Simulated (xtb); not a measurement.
# Si2P2H8O (SMILES P[SiH2]O[SiH2]P) at 3 levels

Aim: a comparison of 3 runs (GFN2-xTB, GFN0-xTB, GFN1-xTB) of Si2P2H8O. 

The calculation is run with xtb 6.7.1.

14 further runs of the same task are left out: 14 set aside as unsound or not needed.

## 1. The structure to begin with

Si2P2H8O has 13 atoms, charge 0, and is taken as a singlet. SMILES: `P[SiH2]O[SiH2]P`. One bond was lengthened or shortened from a relaxed shape.

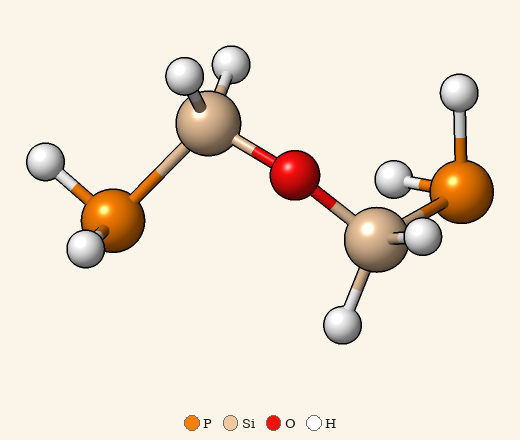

Viewed from a chosen angle; phosphorus orange, silicon light orange, oxygen red, hydrogen white.

## 2. Energy and gradient at GFN2-xTB (run 1)

Input file xcontrol:

```
$chrg 0
$spin 0
$end
```

Input file coord:

```
$coord angs
    -2.0177600     1.8033300    -0.3150660  P
    -1.0568800     0.0853300     0.7488840  Si
    -0.1008500    -0.6865700    -0.3095660  O
     1.1238100    -0.7586000    -1.3766060  Si
     3.0670900    -0.1132900    -0.4553660  P
    -2.8777700     2.1132300     0.7241340  H
    -2.9742400     1.0427300    -0.9674860  H
    -1.9357000    -0.9847700     1.2154440  H
    -0.2244200     0.6247000     1.8279640  H
     0.8018400     0.1278300    -2.4924560  H
     1.1608700    -2.1751900    -1.7227660  H
     2.8365600    -0.9030100     0.9092300  H
     2.5582900     1.0604200     0.0776840  H
$end
```

The run is started by

```
$ xtb --grad --input xcontrol --json -- coord > run.log
```

The program printed:

```text
* xtb version 6.7.1
[...]
          :  # basis functions                  52          :
[...]
          :  # electrons                        32          :
[...]
          :  Hamiltonian                  GFN2-xTB          :
[...]
          :  net charge                          0          :
          :  unpaired electrons                  0          :
[...]
   *** convergence criteria satisfied after 13 iterations ***
[...]
         ::                     SUMMARY                     ::
         :::::::::::::::::::::::::::::::::::::::::::::::::::::
         :: total energy             -16.728702646875 Eh    ::
         :: gradient norm              0.058558685942 Eh/a0 ::
         :: HOMO-LUMO gap              4.151434051963 eV    ::
         ::.................................................::
         :: SCC energy               -16.839381814931 Eh    ::
         :: -> isotropic ES            0.050812360640 Eh    ::
         :: -> anisotropic ES         -0.000714621228 Eh    ::
         :: -> anisotropic XC          0.002562503880 Eh    ::
         :: -> dispersion             -0.010860563168 Eh    ::
         :: repulsion energy           0.110679168056 Eh    ::
         :: add. restraining           0.000000000000 Eh    ::
         :: total charge               0.000000000000 e     ::
         :::::::::::::::::::::::::::::::::::::::::::::::::::::
[...]
        16        2.0000           -0.3787527             -10.3064 (HOMO)
        17                         -0.2261903              -6.1550 (LUMO)
[...]
     #   Z          covCN         q      C6AA      α(0)
     1  15 P        2.883    -0.226   170.808    23.485
     2  14 Si       3.603     0.526    97.410    18.954
     3   8 O        1.540    -0.449    21.907     6.314
     4  14 Si       3.604     0.525    97.428    18.955
     5  15 P        2.839    -0.172   168.285    23.315
     6   1 H        0.977     0.015     2.796     2.613
     7   1 H        0.977     0.036     2.489     2.466
     8   1 H        0.919    -0.053     4.156     3.188
     9   1 H        0.918    -0.077     4.809     3.430
    10   1 H        0.919    -0.066     4.520     3.325
    11   1 H        0.920    -0.064     4.461     3.303
    12   1 H        0.934    -0.032     3.669     2.995
    13   1 H        0.977     0.036     2.493     2.467
[...]
          | TOTAL ENERGY              -16.728702646875 Eh   |
          | GRADIENT NORM               0.058558685942 Eh/α |
          | HOMO-LUMO GAP               4.151434051963 eV   |
           -------------------------------------------------
[...]
```

Standard error:

```text
normal termination of xtb
```

Wall time 0.037 s (1 thread of Intel Xeon 6975P-C (Granite Rapids), shared host).

## 3. Energy and forces at GFN0-xTB (run 2)

Input file coord:

```
$coord
     -3.813013785225      3.407799812321     -0.595388451181  p
     -1.997213746594      0.161250330214      1.415185659114  si
     -0.190578879669     -1.297429265384     -0.584994957496  o
      2.123693116116     -1.433546238141     -2.601408321517  si
      5.795960099578     -0.214087072659     -0.860517026466  p
     -5.438197149664      3.993425938343      1.368414937530  h
     -5.620499028907      1.970474121931     -1.828283569410  h
     -3.657942859438     -1.860945595748      2.296856279820  h
     -0.424092336889      1.180511910054      3.454351325675  h
      1.515257995770      0.241563690511     -4.710059217680  h
      2.193726366294     -4.110513369025     -3.255555916817  h
      5.360321536068     -1.706441587798      1.718195684293  h
      4.834467447369      2.003903377076      0.146801484265  h
$end
```

The run is started by

```
$ xtb --grad --gfn0 -- coord > xtb.out
```

The program printed:

```text
* xtb version 6.7.1
[...]
          :  # basis functions                  60          :
[...]
          :  # electrons                        32          :
[...]
 Zeroth order Hamiltonian       ...        0 min,  0.000 sec (  9.689%)
[...]
         ::                     SUMMARY                     ::
         :::::::::::::::::::::::::::::::::::::::::::::::::::::
         :: total energy             -16.229939482680 Eh    ::
         :: gradient norm              0.059176044251 Eh/a0 ::
         :: HOMO-LUMO gap              3.897871384498 eV    ::
         ::.................................................::
         :: H0 energy                -16.244244370790 Eh    ::
         :: repulsion energy           0.134299046849 Eh    ::
         :: electrostat energy        -0.115475217603 Eh    ::
         :: -> Gsolv                   0.000000000000 Eh    ::
         ::    -> Gsasa                0.000000000000 Eh    ::
         ::    -> Gshift               0.000000000000 Eh    ::
         :: dispersion energy         -0.004518941136 Eh    ::
         :: short-range corr.          0.000000000000 Eh    ::
         :: add. restraining           0.000000000000 Eh    ::
         :: total charge               0.000000000000 e     ::
         :::::::::::::::::::::::::::::::::::::::::::::::::::::
[...]
        16        2.0000           -0.3937610             -10.7148 (HOMO)
        17                         -0.2505169              -6.8169 (LUMO)
[...]
     #   Z          covCN         q      C6AA      α(0)
     1  15 p        2.883     0.033   162.476    22.847
     2  14 si       3.603     0.570   135.719    21.592
     3   8 o        1.540    -0.706    27.748     7.119
     4  14 si       3.604     0.569   135.746    21.593
     5  15 p        2.839     0.017   163.294    22.909
     6   1 h        0.977    -0.037     3.779     3.038
     7   1 h        0.977    -0.018     3.381     2.873
     8   1 h        0.919    -0.088     5.161     3.553
     9   1 h        0.918    -0.109     5.884     3.794
    10   1 h        0.919    -0.111     5.968     3.821
    11   1 h        0.920    -0.092     5.290     3.597
    12   1 h        0.934    -0.007     3.171     2.784
    13   1 h        0.977    -0.022     3.450     2.902
[...]
          | TOTAL ENERGY              -16.229939482680 Eh   |
          | GRADIENT NORM               0.059176044251 Eh/α |
          | HOMO-LUMO GAP               3.897871384498 eV   |
           -------------------------------------------------
[...]
```

Standard error:

```text
normal termination of xtb
```

It took 0.033 s on 1 thread of Intel Xeon 6975P-C (Granite Rapids), shared host.

## 4. Energy and gradient at GFN1-xTB (run 3)

Input file input.xyz:

```xyz
13

P     -2.01776000     1.80333000    -0.31506600
Si    -1.05688000     0.08533000     0.74888400
O     -0.10085000    -0.68657000    -0.30956600
Si     1.12381000    -0.75860000    -1.37660600
P      3.06709000    -0.11329000    -0.45536600
H     -2.87777000     2.11323000     0.72413400
H     -2.97424000     1.04273000    -0.96748600
H     -1.93570000    -0.98477000     1.21544400
H     -0.22442000     0.62470000     1.82796400
H      0.80184000     0.12783000    -2.49245600
H      1.16087000    -2.17519000    -1.72276600
H      2.83656000    -0.90301000     0.90923000
H      2.55829000     1.06042000     0.07768400
```

The run is started by

```
$ xtb input.xyz --gfn 1 -c 0 --json --grad -P 1 | tee input.out
```

The program printed:

```text
* xtb version 6.7.1
[...]
          :  # basis functions                  60          :
[...]
          :  # electrons                        32          :
[...]
          :  Hamiltonian                  GFN1-xTB          :
[...]
          :  net charge                          0          :
          :  unpaired electrons                  0          :
[...]
   *** convergence criteria satisfied after 11 iterations ***
[...]
         ::                     SUMMARY                     ::
         :::::::::::::::::::::::::::::::::::::::::::::::::::::
         :: total energy             -18.159517962793 Eh    ::
         :: gradient norm              0.072319275513 Eh/a0 ::
         :: HOMO-LUMO gap              4.992678288919 eV    ::
         ::.................................................::
         :: SCC energy               -18.273411553132 Eh    ::
         :: -> electrostatic           0.027255316349 Eh    ::
         :: repulsion energy           0.120081990921 Eh    ::
         :: dispersion energy         -0.006188400582 Eh    ::
         :: halogen bond corr.         0.000000000000 Eh    ::
         :: add. restraining           0.000000000000 Eh    ::
         :: total charge               0.000000000000 e     ::
         :::::::::::::::::::::::::::::::::::::::::::::::::::::
[...]
        16        2.0000           -0.3856634             -10.4944 (HOMO)
        17                         -0.2021858              -5.5018 (LUMO)
[...]
     #   Z sym  total        # sym  WBO       # sym  WBO       # sym  WBO
 ---------------------------------------------------------------------------
     1  15 P    3.134 --     2 Si   1.183     6 H    0.940     7 H    0.933
     2  14 Si   4.510 --     3 O    1.253     1 P    1.183     9 H    0.931
                             8 H    0.927
     3   8 O    2.560 --     2 Si   1.253     4 Si   1.244
     4  14 Si   4.468 --     3 O    1.244     5 P    1.130    11 H    0.930
                            10 H    0.929
     5  15 P    3.070 --     4 Si   1.130    13 H    0.935    12 H    0.919
     6   1 H    1.002 --     1 P    0.940
     7   1 H    1.002 --     1 P    0.933
     8   1 H    0.993 --     2 Si   0.927
     9   1 H    0.990 --     2 Si   0.931
    10   1 H    0.991 --     4 Si   0.929
    11   1 H    0.993 --     4 Si   0.930
[...]
          | TOTAL ENERGY              -18.159517962793 Eh   |
          | GRADIENT NORM               0.072319275513 Eh/α |
          | HOMO-LUMO GAP               4.992678288919 eV   |
           -------------------------------------------------
[...]
```

Standard error:

```text
normal termination of xtb
```

Wall time 0.042 s (1 thread of Intel Xeon 6975P-C (Granite Rapids), shared host).

## 5. Overview of the runs

| run | level | energy (Eh) | dipole moment (D) | HOMO energy (eV) | LUMO energy (eV) | wall time |
| --- | --- | --- | --- | --- | --- | --- |
| 1 | GFN2-xTB | -16.728703 | 1.98 | -10.31 | -6.16 | 0.037 s |
| 2 | GFN0-xTB | -16.229939 | 1.15 | -10.71 | -6.82 | 0.033 s |
| 3 | GFN1-xTB | -18.159518 | 1.65 | -10.49 | -5.50 | 0.042 s |

## 6. Summary of results

| quantity | value |
| --- | --- |
| run 3: total energy | -18.15952 Eh |
| run 3: dipole moment | 1.65 D |
| run 3: HOMO energy | -10.49 eV |
| run 3: LUMO energy | -5.50 eV |
| run 3: HOMO–LUMO gap | 4.99 eV |
| run 3: dispersion energy | -16.25 kJ/mol |
| run 3: largest force on an atom | 2.231 eV/Å |

In words: The dipole moment (its size) runs from 1.15 D (GFN0-xTB) to 1.98 D (GFN2-xTB). The HOMO–LUMO gap runs from 3.90 eV (GFN0-xTB) to 4.99 eV (GFN1-xTB). Force-field and semi-empirical energies have zeros of their own, so their totals don't compare. All runs together took 0.11 s, the longest 0.042 s.
